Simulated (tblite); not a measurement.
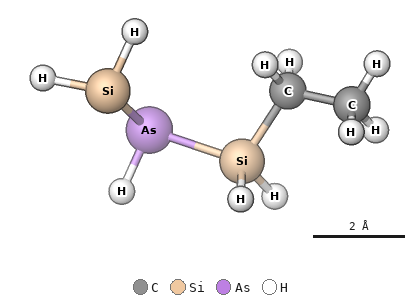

**Figure 1.** The structure as given in the input (ball-and-stick view, seen at a tilt). Bond lengths as drawn: As–H 1.51 Å, As–Si 2.32 Å, C–C 1.52 Å, C–H 1.09 Å, C–Si 1.91 Å and H–Si 1.47 to 1.48 Å.

# Frequency calculation of C₂H₁₀AsSi₂

The run: frequency calculation of C₂H₁₀AsSi₂, multiplicity 2. Method and program: GFN2-xTB harmonic vibrations, gas phase (tblite 0.8.0).

It belongs to a series of runs on one base structure; here: H removed from Si.

The input:
```
{"job": {"kind": "ir", "xc": "GFN2-xTB", "basis": "xTB"}, "charge": 0, "multiplicity": 2}
C     -2.494118     0.182177    -0.170097
C     -1.036072     0.288032     0.245526
Si     0.050694    -1.097984    -0.480865
As     2.181472    -0.849747     0.403742
Si     2.835810     1.088522    -0.696993
H     -2.912993    -0.769647     0.149026
H     -3.090853     0.980721     0.269696
H     -2.586651     0.245484    -1.251720
H     -0.970016     0.262117     1.336909
H     -0.643769     1.260155    -0.064554
H     -0.058081    -1.038840    -1.950943
H     -0.526655    -2.392948    -0.074508
H      2.788299    -1.762597    -0.629436
H      4.279351     1.346341    -0.521423
H      2.179167     2.266205    -0.091928
```

The first line tells a small driver script what to run in tblite; the rest is the geometry in Å.

Hardware: 1 CPU thread, shared host.

Run as:
```bash
OMP_NUM_THREADS=1 python <driver script> task.json out
```

Log:
```
mode    cm-1     km/mol
  1      31.1      0.05
  2      46.3      0.10
  3      82.6      0.31
  4      96.5      0.82
  5     111.8      1.05
  6     221.7      0.28
  7     241.9      0.85
  8     354.4      3.38
  9     393.1      5.29
 10     407.6     49.14
 11     423.8     11.32
 12     487.8     39.94
 13     557.3      5.64
 14     604.9     36.24
 15     677.6     18.70
 16     681.7    252.67
 17     713.5    207.67
 18     736.1     52.14
 19     803.7    393.15
 20     814.6    216.31
 21     977.4      7.63
 22    1018.1     15.83
 23    1084.9     17.69
 24    1245.1      0.97
 25    1290.4      5.72
 26    1421.4      0.43
 27    1485.4      0.93
 28    1511.7      0.71
 29    1514.2      4.06
 30    1856.1    634.17
 31    2111.9    320.98
 32    2118.3    531.09
 33    2139.9    344.66
 34    2154.0    257.60
 35    2937.3     49.19
 36    2955.7     48.61
 37    3004.3     53.72
 38    3028.1     46.64
 39    3035.7     24.48
```

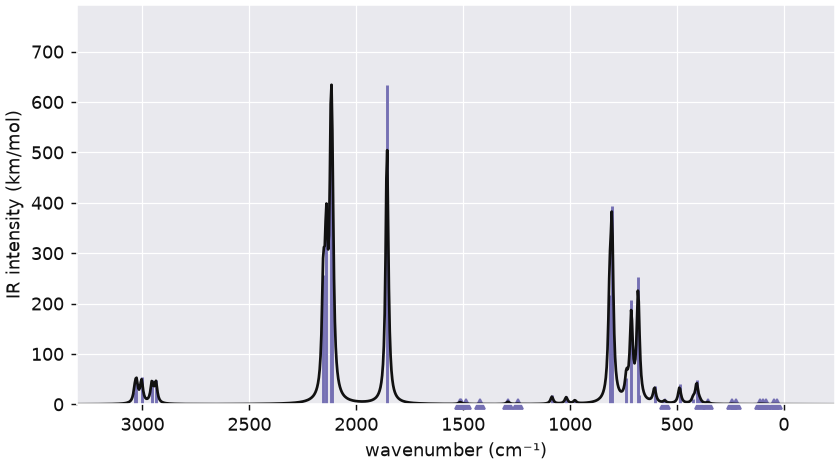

**Figure 2.** Harmonic infrared spectrum, unscaled: sticks (degenerate modes added up, dark ones marked on the axis) with a Lorentzian envelope of 16 cm⁻¹ full width, scaled to the tallest stick. 39 modes from 31 to 3036 cm⁻¹, none imaginary. The strongest line is at 1856 cm⁻¹ (634 km/mol).

Key numbers:

```csv
quantity,value
outcome,converged
total energy,−412.4323 eV
zero-point energy,64.8710 kcal/mol
peak memory,0.18 GiB
```

The GFN2-xTB harmonic vibrations run behind this (15 atoms in its input) took 0.43 s on one thread of Arm Neoverse V2. The machine was shared with other jobs.
